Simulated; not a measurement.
**Run report: NaGdSe2, geometry relaxation (part 1 of 2)**

- system: NaGdSe2 (R-3m, 4 atoms in the cell)
- method: DFT PBE+U, scalar-relativistic, plane waves, PAW, Ueff = 6 eV on Gd f, spin-polarised

The structure was built on a prototype by a generator; it need not be a known phase. It belongs to a series of runs on one base structure; here: volume 27.851 Å³/atom. Figures and captions count atoms from 1; the log counts them from 0 in places.

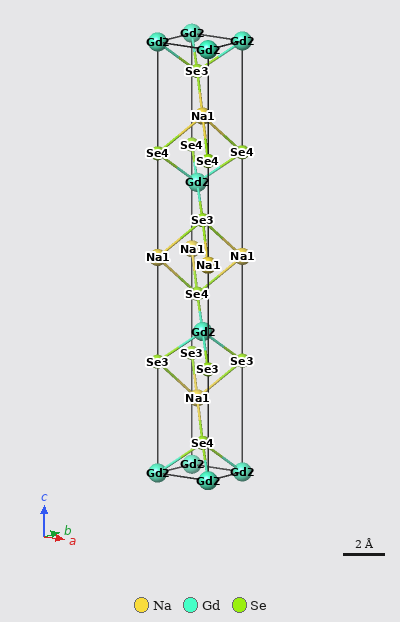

Fig. 1: The starting structure (ball-and-stick view of the cell 3 times as large as that of the calculation, set on its symmetry axes, seen slightly off an axis; atoms are numbered from 1 in the order of the input). An atom can appear more than once, as a periodic image. Near neighbours in the periodic cell (some may lie outside the picture): Na has 6 Se at 3.14 Å; Gd has 6 Se at 2.93 Å; Se has 3 Gd at 2.93 Å and 3 Na at 3.14 Å.

**Input**
```yaml
crystal:
  lattice:
    - [2.117510334, 1.2225451614, 7.1722441803]
    - [-2.117510334, 1.2225451614, 7.1722441803]
    - [0.0, -2.4450903227, 7.1722441803]
  atoms:
    - { symbol: Na, position: [0.5, 0.5, 0.5] }
    - { symbol: Gd, position: [0.0, 0.0, 0.0], spin: 7.72 }
    - { symbol: Se, position: [0.2582820829, 0.2582820829, 0.2582820829] }
    - { symbol: Se, position: [0.7417179171, 0.7417179171, 0.7417179171] }
basis:
  ecutwfc: 420
  ecutrho_ratio: 4
kpoints:
  mp_grid: { grid: [6, 6, 6] }
hamiltonian:
  xc: pbe
  hubbard:
    sites:
      - { species: Gd, l: f, u_eff: 6.0, starting_ns: start.occupation_matrices }
    ns_hold: { iters: 6 }
scf:
  occupations: { method: gaussian, width: 0.05 }
  lower_state_search: "off"
output:
  forces: true
  stress: true
  eigenvalues: true
  populations: true
magnetization:
  spin_polarized: true
relax:
  f_tol: 0.01
  max_steps: 40
  cell: { stress_tol: 0.1, fix: [volume] }
```

Hardware: 2 threads of Arm Neoverse V2, 24 GiB of memory available, shared host.

Launched with:
```bash
dft run input.yaml --threads 2 --pin off --max-ram 2662MiB --backend cpu --events-out ev --progress --plain --runs-dir out
```

**The program's output**
```
basis.fft_grid_basis auto: the FFT boxes are laid along the combinations [[1, 0, -1], [0, 1, -1], [0, 0, 1]] of the cell's own vectors, 4.235, 4.235 and 7.578 Å long. The dense box has 30×30×54 points. Along the cell's own vectors, as sized, it would have 54×54×54, 3.24 times as many. Of the 12 symmetry operations that the crystal satisfies within crystal.symmetry.tolerance (time reversal apart; of a slab, those that keep its plane) the dense box along the cell's own vectors carries 12, and the one as laid loses 8 of those. basis.fft_grid_basis: typed keeps the cell's own vectors: state it where this run's energies or levels are differenced outside the engine with another run's, or held beside a run that keeps those vectors.
Na: projections on atomic orbitals take those of the free atom [He] 2s2 2p6 3s1, of charge +0.00 (hamiltonian.pseudopotentials.projection_atoms); the dataset's partial waves leave at most 1.8e-8 of an orbital's norm unspanned inside its sphere
Gd: projections on atomic orbitals take those of the free atom [Kr 4d10] 4f7 5s2 5p6 5d1 6s2, of charge +0.00 (hamiltonian.pseudopotentials.projection_atoms); the dataset's partial waves leave at most 2.5e-4 of an orbital's norm unspanned inside its sphere
Se: projections on atomic orbitals take those of the free atom [Ar] 3d10 4s2 4p4, of charge +0.00 (hamiltonian.pseudopotentials.projection_atoms); the dataset's partial waves leave at most 2.3e-6 of an orbital's norm unspanned inside its sphere
hamiltonian.hubbard.sites[].starting_ns: atoms 1 take their starting occupation matrices from start.occupation_matrices, whose run converged (SHA-256 )
Engine: dft, aarch64-unknown-linux-gnu
Pseudopotentials: kind: paw
Pseudopotential: Na, paw, valence charge 9, recommended cutoff 420 eV (normal), Na.paw
Pseudopotential: Gd, paw, valence charge 18, recommended cutoff 420 eV (normal), Gd.paw
Pseudopotential: Se, paw, valence charge 16, recommended cutoff 420 eV (normal), Se.paw
Functional definition: PBE
  parameter kappa = 0.804
  parameter beta = 0.06672455060314922
  exchange = pbe_x(kappa = kappa, mu = beta*pi^2/3)
  correlation = pbe_c(beta = beta)
Crystal: 4 atoms, lattice volume = 111.403 Å³
Basis set: ecut = 420 eV, 2165 PW (Γ), FFT grids on a1−a3, a2−a3, a3, exchange–correlation on 60×60×108 points (8 copies of the dense FFT grid, shifted against one another)
Bands: 41, of which v1, the nominal top of the filled ones, is band 30 counted from 1 (29 counted from 0)
Symmetry: 12 space group operations
Space group: R-3m (ITA 166), of the structure as read, at distance tolerance 4.8e-5 Å
Magnetic group: BNS 166.97 (UNI 1327), of the structure as read, at distance tolerance 4.8e-5 Å
k-points: 32 of 216
Non-local potential: Na, projectors of the file, l = 0: 3, l = 1: 2, l = 2: 1
Non-local potential: Gd, projectors of the file, l = 0: 3, l = 1: 2, l = 2: 2, l = 3: 3
Non-local potential: Se, projectors of the file, l = 0: 2, l = 1: 2, l = 2: 3, l = 3: 1
PAW form: soft (Blöchl's): semilocal exchange-correlation on the pseudo side does not see the compensation charge
PAW one-centre angular grid: Na, 110 points (default); XC on 64 Gauss nodes
PAW one-centre angular grid: Gd, 590 points (default); XC on 64 Gauss nodes
PAW one-centre angular grid: Se, 590 points (default); XC on 64 Gauss nodes
Initial density: superposition of atomic densities (chi_scale 0.1, normalization cell, long waves kept (reshape's long-wave potential 0.02 eV rms))
Starting moments: Σ|m| = 7.72 μB on 1 of 4 sites
Initial wavefunctions: pseudopotential atomic-orbital guess
Functional: x = pbe(κ = 0.804, μ = 0.2195149727645171), c = pbe(β = 0.06672455060314922)
SCF iter   1: F=—  HF=-21762.223448 eV  |F-HF|=—  |Δ(HF+E_count)|=         —  Δρ=1.37e-1 (↑1.37e-1 ↓9.06e-2)  dr2=2.10e1  dr2_m=1.15e1  M=6.717 μB ∫|m|=6.874 μB  β_m=0.30  ethr=3.10e-3  ⟨swp⟩=6.2  Hψ=10530  notcnv=0
preconditioner: auto → Resta (q_TF=auto, 2.454 Å⁻¹)  ε∞=4.7  [insulator: Δε(μ)=0.081 eV  Ē_g=8.772 eV  σ=0.050 eV  W_gap=0.68  n_scr=28 (ndim 8)  ℏωp=16.9 eV  f_vac=0.014  D(μ)=8.04/eV (n_scr^D=92)  ε∞_Penn≈4.7]
spin=Collinear: Resta preconditioning applied to the charge; magnetization (m = ρ↑ − ρ↓) channel mixes plain (no charge-response kernel on spin).
SCF iter   2: F=—  HF=-21762.396613 eV  |F-HF|=—  |Δ(HF+E_count)|=   1.73e-1  Δρ=1.21e-1 (↑8.83e-2 ↓1.21e-1)  dr2=1.36e0  dr2_m=1.09e1  M=7.000 μB ∫|m|=7.547 μB  β_m=1.00  ethr=3.10e-3  ⟨swp⟩=4.3  Hψ=6129  notcnv=0  defer=184
SCF iter   3: F=—  HF=-21760.175521 eV  |F-HF|=—  |Δ(HF+E_count)|=    2.22e0  Δρ=2.03e-2 (↑1.15e-2 ↓2.03e-2)  dr2=5.58e-1  dr2_m=8.46e-2  M=7.000 μB ∫|m|=7.353 μB  β_m=1.00  ethr=2.31e-3  ⟨swp⟩=2.8  Hψ=5027  notcnv=0  defer=152
SCF iter   4: F=—  HF=-21761.715340 eV  |F-HF|=—  |Δ(HF+E_count)|=    1.54e0  Δρ=5.61e-3 (↑5.61e-3 ↓3.64e-3)  dr2=6.67e-2  dr2_m=3.29e-3  M=7.000 μB ∫|m|=7.250 μB  β_m=0.30  ethr=9.45e-4  ⟨swp⟩=3.5  Hψ=5651  notcnv=0  defer=149
Mixer restart at iter 4: flushing history
spin-set hold released at iteration 4 (site moments contracting): the magnetisation degrees of freedom join the quasi-Newton model from the next iteration; the mixer history was flushed
SCF iter   5: F=—  HF=-21762.563681 eV  |F-HF|=—  |Δ(HF+E_count)|=   8.48e-1  Δρ=2.94e-3 (↑2.94e-3 ↓2.64e-3)  dr2=2.98e-2  dr2_m=2.55e-4  M=7.000 μB ∫|m|=7.248 μB  β_m=0.59  ethr=1.13e-4  ⟨swp⟩=3.7  Hψ=5266  notcnv=0  defer=155
SCF iter   6: F=—  HF=-21763.417657 eV  |F-HF|=—  |Δ(HF+E_count)|=   8.54e-1  Δρ=1.81e-3 (↑8.87e-4 ↓1.81e-3)  dr2=9.76e-3  dr2_m=4.27e-4  M=7.000 μB ∫|m|=7.230 μB  β_m=0.54  ethr=5.06e-5  ⟨swp⟩=2.6  Hψ=4641  notcnv=0  defer=155
SCF iter   7: F=—  HF=-21763.415959 eV  |F-HF|=—  |Δ(HF+E_count)|=   1.70e-3  Δρ=1.02e-3 (↑1.02e-3 ↓7.64e-4)  dr2=1.58e-3  dr2_m=5.78e-4  M=7.000 μB ∫|m|=7.226 μB  β_m=0.54  ethr=1.65e-5  ⟨swp⟩=2.6  Hψ=4434  notcnv=0  defer=156
Mixer restart at iter 7: flushing history
SCF iter   8: F=—  HF=-21763.416645 eV  |F-HF|=—  |Δ(HF+E_count)|=         —  Δρ=3.54e-4 (↑3.54e-4 ↓3.03e-4)  dr2=4.59e-4  dr2_m=4.35e-5  M=7.000 μB ∫|m|=7.225 μB  β_m=0.54  ethr=2.67e-6  ⟨swp⟩=1.9  Hψ=3544  notcnv=0  defer=156
SCF iter   9: F=—  HF=-21763.416843 eV  |F-HF|=—  |Δ(HF+E_count)|=   1.98e-4  Δρ=2.10e-4 (↑2.10e-4 ↓1.95e-4)  dr2=2.25e-4  dr2_m=1.14e-5  M=7.000 μB ∫|m|=7.224 μB  β_m=0.77  ethr=7.78e-7  ⟨swp⟩=1.2  Hψ=2489  notcnv=0  defer=156
SCF iter  10: F=—  HF=-21763.417046 eV  |F-HF|=—  |Δ(HF+E_count)|=   2.03e-4  Δρ=3.77e-5 (↑3.77e-5 ↓3.36e-5)  dr2=7.07e-6  dr2_m=4.19e-7  M=7.000 μB ∫|m|=7.224 μB  β_m=0.83  ethr=3.81e-7  ⟨swp⟩=2.0  Hψ=3454  notcnv=0  defer=153
SCF iter  11: F=—  HF=-21763.417053 eV  |F-HF|=—  |Δ(HF+E_count)|=   6.82e-6  Δρ=2.01e-5 (↑2.01e-5 ↓1.66e-5)  dr2=1.83e-6  dr2_m=1.11e-7  M=7.000 μB ∫|m|=7.223 μB  β_m=0.76  ethr=1.20e-8  ⟨swp⟩=2.0  Hψ=4358  notcnv=0  defer=153
SCF iter  12: F=—  HF=-21763.417054 eV  |F-HF|=—  |Δ(HF+E_count)|=   7.44e-7  Δρ=5.79e-6 (↑4.80e-6 ↓5.79e-6)  dr2=1.56e-7  dr2_m=2.27e-9  M=7.000 μB ∫|m|=7.223 μB  β_m=0.88  ethr=3.10e-9  ⟨swp⟩=2.0  Hψ=4290  notcnv=0  defer=153
SCF iter  13: F=-21763.417054 eV  HF=-21763.417054 eV  |F-HF|=5.19e-9  |Δ(HF+E_count)|=   2.06e-7  Δρ=1.91e-6 (↑1.91e-6 ↓1.80e-6)  dr2=2.20e-8  dr2_m=3.33e-11  M=7.000 μB ∫|m|=7.223 μB  ethr=1.69e-10  ⟨swp⟩=10.9  Hψ=12106  notcnv=0
SCF 1 converged in 13 iterations: F = -21763.417054 eV  dr2 = 2.20e-8
  greatest PAW one-centre occupation: 1.000 electrons in one spin orbital (limit 2), on the Se atom at site 3 (counted from 0), in its partial waves of l = 2
relax step   1: F+E_penalty+E_count = -21763.41705372 eV  Δ(F+E_penalty+E_count) = +0.000e0 eV  max|allowed force component| = 6.915e-2 eV/Å  Δτ_max = 0.0000 Å  P = -1.230 GPa  Ω = 111.403 Å³  fix = [volume]  reactions: volume -1.230 GPa  (13 SCF iters, dr2 threshold 1.00e-7 eV, accepted)
Initial density: handed on by an earlier stage of this run
Starting moments: Σ|m| = 7.72 μB on 1 of 4 sites; this step starts from the density that it was given
Initial wavefunctions: those handed on with the density
iter 1 solved again at ethr=3.55e-6 eV; its pass at ethr=3.10e-3 eV (dr2=2.10e-3 eV) is discarded
SCF iter   1: F=—  HF=-21763.418019 eV  |F-HF|=—  |Δ(HF+E_count)|=         —  Δρ=8.03e-4 (↑7.90e-4 ↓8.03e-4)  dr2=2.06e-3  dr2_m=5.54e-6  M=7.000 μB ∫|m|=7.226 μB  β_m=0.30  ethr=3.55e-6  ⟨swp⟩=2.0  Hψ=9460  notcnv=0
preconditioner: auto → Resta (q_TF=auto, 2.454 Å⁻¹)  ε∞=4.0  [insulator: Δε(μ)=1.646 eV  Ē_g=9.730 eV  σ=0.050 eV  W_gap=1.00  n_scr=28 (ndim 8)  ℏωp=16.9 eV  f_vac=0.091  D(μ)=0.00/eV (n_scr^D=0)  ε∞_Penn≈4.0]
spin=Collinear: Resta preconditioning applied to the charge; magnetization (m = ρ↑ − ρ↓) channel mixes plain (no charge-response kernel on spin).
SCF iter   2: F=—  HF=-21763.417554 eV  |F-HF|=—  |Δ(HF+E_count)|=   4.65e-4  Δρ=5.35e-4 (↑5.28e-4 ↓5.35e-4)  dr2=8.33e-4  dr2_m=3.08e-6  M=7.000 μB ∫|m|=7.226 μB  β_m=0.56  ethr=3.48e-6  ⟨swp⟩=1.0  Hψ=2624  notcnv=0
SCF iter   3: F=—  HF=-21763.417261 eV  |F-HF|=—  |Δ(HF+E_count)|=   2.93e-4  Δρ=5.87e-5 (↑5.87e-5 ↓5.84e-5)  dr2=1.84e-5  dr2_m=1.34e-7  M=7.000 μB ∫|m|=7.227 μB  β_m=0.78  ethr=1.41e-6  ⟨swp⟩=2.0  Hψ=4486  notcnv=0
SCF iter   4: F=—  HF=-21763.417271 eV  |F-HF|=—  |Δ(HF+E_count)|=   9.61e-6  Δρ=1.53e-5 (↑1.49e-5 ↓1.53e-5)  dr2=9.26e-7  dr2_m=6.59e-9  M=7.000 μB ∫|m|=7.227 μB  β_m=0.78  ethr=3.11e-8  ⟨swp⟩=2.0  Hψ=4448  notcnv=0
SCF iter   5: F=—  HF=-21763.417271 eV  |F-HF|=—  |Δ(HF+E_count)|=   1.35e-8  Δρ=6.33e-6 (↑6.33e-6 ↓5.43e-6)  dr2=1.82e-7  dr2_m=1.12e-9  M=7.000 μB ∫|m|=7.227 μB  β_m=0.73  ethr=1.57e-9  ⟨swp⟩=2.0  Hψ=4448  notcnv=0
SCF iter   6: F=—  HF=-21763.417271 eV  |F-HF|=—  |Δ(HF+E_count)|=   4.75e-8  Δρ=2.15e-6 (↑2.15e-6 ↓2.06e-6)  dr2=2.64e-8  dr2_m=1.81e-10  M=7.000 μB ∫|m|=7.227 μB  β_m=0.80  ethr=3.08e-10  ⟨swp⟩=2.0  Hψ=4448  notcnv=0
SCF iter   7: F=—  HF=-21763.417271 eV  |F-HF|=—  |Δ(HF+E_count)|=   1.14e-8  Δρ=1.05e-6 (↑1.05e-6 ↓7.83e-7)  dr2=4.69e-9  dr2_m=6.27e-11  M=7.000 μB ∫|m|=7.227 μB  β_m=0.80  ethr=4.47e-11  ⟨swp⟩=2.1  Hψ=7387  notcnv=0
Mixer restart at iter 7: flushing history
SCF iter   8: F=—  HF=-21763.417271 eV  |F-HF|=—  |Δ(HF+E_count)|=         —  Δρ=9.62e-7 (↑9.62e-7 ↓6.58e-7)  dr2=3.33e-9  dr2_m=8.09e-11  M=7.000 μB ∫|m|=7.227 μB  β_m=0.80  ethr=7.95e-12  ⟨swp⟩=1.0  Hψ=2624  notcnv=0
SCF iter   9: F=-21763.417271 eV  HF=-21763.417271 eV  |F-HF|=1.10e-8  |Δ(HF+E_count)|=   3.04e-7  Δρ=8.29e-7 (↑6.71e-7 ↓8.29e-7)  dr2=3.15e-9  dr2_m=2.43e-11  M=7.000 μB ∫|m|=7.227 μB  ethr=5.64e-12  ⟨swp⟩=3.5  Hψ=7441  notcnv=0
SCF 2 converged in 9 iterations: F = -21763.417271 eV  dr2 = 3.15e-9
relax step   2: F+E_penalty+E_count = -21763.41727115 eV  Δ(F+E_penalty+E_count) = -2.174e-4 eV  max|allowed force component| = 5.917e-2 eV/Å  Δτ_max = 0.0196 Å  P = -1.528 GPa  Ω = 111.403 Å³  energy of the carried Pulay correction = +8.913e-18 eV  fix = [volume]  reactions: volume -1.528 GPa  (9 SCF iters, dr2 threshold 2.99e-7 eV, accepted)
iter 1 solved again at ethr=7.63e-7 eV; its pass at ethr=3.10e-3 eV (dr2=4.50e-4 eV) is discarded
SCF iter   1: F=—  HF=-21763.417992 eV  |F-HF|=—  |Δ(HF+E_count)|=         —  Δρ=4.10e-4 (↑3.99e-4 ↓4.10e-4)  dr2=4.43e-4  dr2_m=4.42e-5  M=7.000 μB ∫|m|=7.226 μB  β_m=0.30  ethr=7.63e-7  ⟨swp⟩=2.0  Hψ=11460  notcnv=0
preconditioner: auto → Resta (q_TF=auto, 2.454 Å⁻¹)  ε∞=4.0  [insulator: Δε(μ)=1.660 eV  Ē_g=9.734 eV  σ=0.050 eV  W_gap=1.00  n_scr=28 (ndim 8)  ℏωp=16.9 eV  f_vac=0.092  D(μ)=0.00/eV (n_scr^D=0)  ε∞_Penn≈4.0]
spin=Collinear: Resta preconditioning applied to the charge; magnetization (m = ρ↑ − ρ↓) channel mixes plain (no charge-response kernel on spin).
SCF iter   2: F=—  HF=-21763.417909 eV  |F-HF|=—  |Δ(HF+E_count)|=   8.28e-5  Δρ=2.76e-4 (↑2.69e-4 ↓2.76e-4)  dr2=1.65e-4  dr2_m=2.32e-5  M=7.000 μB ∫|m|=7.226 μB  β_m=0.56  ethr=7.50e-7  ⟨swp⟩=1.3  Hψ=2651  notcnv=0
SCF iter   3: F=—  HF=-21763.417867 eV  |F-HF|=—  |Δ(HF+E_count)|=   4.27e-5  Δρ=4.41e-5 (↑4.41e-5 ↓4.19e-5)  dr2=3.92e-6  dr2_m=9.18e-7  M=7.000 μB ∫|m|=7.225 μB  β_m=0.76  ethr=2.80e-7  ⟨swp⟩=2.0  Hψ=4448  notcnv=0
SCF iter   4: F=—  HF=-21763.417869 eV  |F-HF|=—  |Δ(HF+E_count)|=   2.53e-6  Δρ=1.06e-5 (↑1.06e-5 ↓1.03e-5)  dr2=5.46e-7  dr2_m=2.92e-9  M=7.000 μB ∫|m|=7.225 μB  β_m=0.86  ethr=6.64e-9  ⟨swp⟩=2.0  Hψ=4448  notcnv=0
SCF iter   5: F=—  HF=-21763.417869 eV  |F-HF|=—  |Δ(HF+E_count)|=   1.32e-8  Δρ=4.07e-6 (↑4.07e-6 ↓2.67e-6)  dr2=7.40e-8  dr2_m=9.90e-10  M=7.000 μB ∫|m|=7.225 μB  β_m=0.73  ethr=9.25e-10  ⟨swp⟩=2.0  Hψ=4450  notcnv=0
SCF iter   6: F=—  HF=-21763.417869 eV  |F-HF|=—  |Δ(HF+E_count)|=   3.21e-8  Δρ=1.32e-6 (↑1.29e-6 ↓1.32e-6)  dr2=1.24e-8  dr2_m=3.98e-11  M=7.000 μB ∫|m|=7.225 μB  β_m=0.86  ethr=1.25e-10  ⟨swp⟩=2.0  Hψ=4448  notcnv=0
SCF iter   7: F=-21763.417869 eV  HF=-21763.417869 eV  |F-HF|=9.46e-10  |Δ(HF+E_count)|=   5.94e-9  Δρ=5.08e-7 (↑5.08e-7 ↓4.01e-7)  dr2=1.12e-9  dr2_m=3.01e-11  M=7.000 μB ∫|m|=7.225 μB  ethr=2.11e-11  ⟨swp⟩=2.0  Hψ=7338  notcnv=0
SCF 3 converged in 7 iterations: F = -21763.417869 eV  dr2 = 1.12e-9
relax step   3: F+E_penalty+E_count = -21763.41786905 eV  Δ(F+E_penalty+E_count) = -5.979e-4 eV  max|allowed force component| = 2.127e-4 eV/Å  Δτ_max = 0.0084 Å  P = -1.411 GPa  Ω = 111.403 Å³  energy of the carried Pulay correction = -1.486e-18 eV  fix = [volume]  reactions: volume -1.411 GPa  (7 SCF iters, dr2 threshold 2.19e-7 eV, accepted)
Initial wavefunctions: pseudopotential atomic-orbital guess (no wavefunctions were taken with the density)
iter 1 solved again at ethr=1.82e-8 eV; its pass at ethr=3.10e-3 eV (dr2=1.07e-5 eV) is discarded
```

Cost: the PBE+U fixed-volume relaxation behind this (4 atoms in its input) needed 45 s on 2 threads of Arm Neoverse V2. The machine was shared, so the time is rough. The program was a development build.
